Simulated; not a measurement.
The crystal is BC3 (honeycomb, ordered).

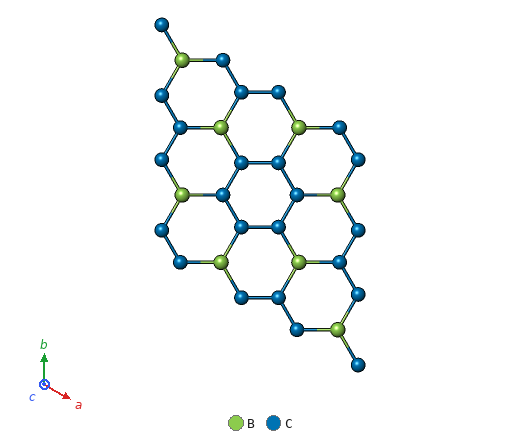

The structure (boron green, carbon blue). 2×2×1 cells are drawn.

The cell holds 8 atoms: 2 B and 6 C. Cell: a = 5.171 Å, b = 5.171 Å, c = 23.200 Å, α = 90.0°, β = 90.0°, γ = 120.0°. Vacuum lies along c.

```xyz
8
Lattice="5.1713 0.0000 0.0000 -2.5857 4.4785 0.0000 0.0000 0.0000 23.2000" Properties=species:S:1:pos:R:3
B     0.0000    2.9857   11.6000
B     2.5857    1.4928   11.6000
C     0.0000    1.4210   11.6000
C     1.2306    0.7105   11.6000
C    -1.3550    3.7680   11.6000
C     3.9407    0.7105   11.6000
C     1.3550    3.7680   11.6000
C     2.5857    3.0575   11.6000
```

The structure was relaxed with PBE. The runs that relaxed it are not among those shown.

Gaps computed with an electronic-structure code without a self-energy: PBE 0.66 eV, HSE06 1.85 eV and PBE0 2.59 eV.

Question: What gap should G0W0 on PBE give (3×3×1 mesh, 368 empty bands, screening to 45 eV, PAW set soft_1 files)?

About 1.57 eV: on its mesh the run moves the gap from 0.80 eV by +0.78 eV. Among the scalar-relativistic levels given, HSE06 is nearest (+0.28 eV). Bands and cutoff are finite, so the gap is not at the basis limit. The miss can reach some tenths of an eV and take either sign; the mesh is an error of its own. The mesh in the plane is coarse for a sheet; gap and any exciton binding can still move on denser ones.

Wall times in the study that this comes from, which may hold more runs than are used here (BC3, 8 atoms, cutoff 420 eV), all on 4 threads of Arm Neoverse V2, shared host:

| run | level | k-mesh | empty bands | screening cutoff | frequencies | wall time |
| --- | --- | --- | --- | --- | --- | --- |
| SCF and bands | PBE | 6×6×1 | – | – | – | 3.7 s |
| G0W0 | PBE | 3×3×1 | 368 | 45 eV | contour deformation | 21 s |
| SCF and bands | HSE06 | 3×3×1 | – | – | – | 35 s |
| SCF and bands | PBE0 | 3×3×1 | – | – | – | 34 s |

[Paths, hosts, dates, memory and timing lines, banners, echoed tables and standing remarks are left out of the program output.]

[Logs are printed without paths, hosts, clocks, repeated set-up lines and the standing remarks that a program may print on its own settings, such as how far it seeks lower states.]

[Runs of the session that timed out or met a known fault of the program may be left out.]

[Cells called generated may have been cut or substituted from an entry of the Crystallography Open Database or the Materials Project.]

[Hosts, paths, dates, database ids (printed as entryN), source tags and the programs' standing remarks are cut or masked in the printed files.]
